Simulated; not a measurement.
# TiTe2 monolayer (1T): optical mode 5 Eu to Bu single part against strain, fitted and tested on a withheld row

System: TiTe2 monolayer (1T), 1 Ti and 2 Te in the cell. From the study “TiTe2 monolayer (1T) under uniaxial strain along the armchair direction, normal to a, with the width clamped”.

Method: DFT PBE, scalar-relativistic, plane waves, PAW; PAW set soft_1. Settings shared by all rows: cutoff 420 eV. The width is clamped, so the contraction across the strain that a free sheet shows is left out. These are harmonic frequencies at zero temperature: anharmonic shifts, linewidths and thermal expansion are left out. Spin-orbit coupling is left out, which can matter for the heavy elements here. The starting cell was built on a prototype and not taken from a measurement. Only the zone centre was solved, so an instability at another wavevector cannot show here.

Optical modes are counted from below at rest and tracked from member to member by their patterns, and modes that stay within 0.3 cm⁻¹ of each other stand once; the cell is clamped and the atoms are relaxed; all runs use 12×12×1 k points and Methfessel-Paxton smearing of 0.2 eV.

The table, with one value held back:

```csv
strain (%),optical mode 5 Eu to Bu single part (cm⁻¹)
-3,161.91
-2,160.59
-1,158.26
0,155.11
1,151.40
2,147.42
3,?
4,139.97
5,137.06
```

**Question.** Choose a law, fit it, and give the withheld optical mode 5 Eu to Bu single part (strain = 3 %).

**Law.** A mode that keeps its pattern shifts smoothly with strain, linearly at first; a cubic holds the slope and its change. In symbols, ω = c0 + c1 x + c2 x² + c3 x³, x in %, with optical mode 5 Eu to Bu single part in cm⁻¹.

**Fit.** Least squares on 8 rows gives c0 = 155.086, c1 = -3.4897, c2 = -0.26332 and c3 = 0.047967.

```csv
strain (%),computed,fit,computed − fit
-3,161.91,161.890,0.020
-2,160.59,160.628,-0.038
-1,158.26,158.264,-0.004
0,155.11,155.086,0.024
1,151.40,151.381,0.019
2,147.42,147.437,-0.017
4,139.97,139.984,-0.014
5,137.06,137.050,0.010
```

At zero strain the mode shifts by -3.49 cm⁻¹, or -2.25 %, for each percent of strain.

**Prediction.** At strain = 3 % the law predicts 143.542 cm⁻¹. The computed value is 143.51 cm⁻¹, 0.032 below the prediction (under 0.1 % of it). The row lies between fitted rows, so this is an interpolation. The miss is 1.6 times the rms residual of the fit, 0.021.

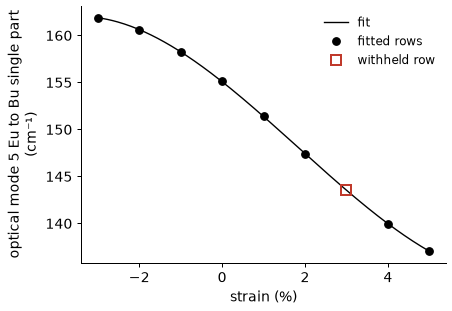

The rows, the fitted law and the withheld row.

Measured cost of this study's runs, whether or not they are used above (PBE, TiTe2, 3 atoms, cutoff 420 eV), all on 8 threads of AMD EPYC 9B45 (Zen 5), shared host:

| run | k-mesh | runs | wall time |
| --- | --- | --- | --- |
| cell relaxation | 6×6×1 | 1 | 3.7 s |
| cell relaxation | 12×12×1 | 2 | 3.7 to 5.8 s each |
| DFPT phonons | 12×12×1 | 9 | 21 to 30 s each |
| relaxation of atoms | 12×12×1 | 8 | 5.3 to 6.6 s each |

[Logs are printed without paths, hosts, clocks, repeated set-up lines and the standing remarks that a program may print on its own settings, such as how far it seeks lower states.]

[Hosts, paths, dates, database ids (printed as entryN), source tags and the programs' standing remarks are cut or masked in the printed files.]
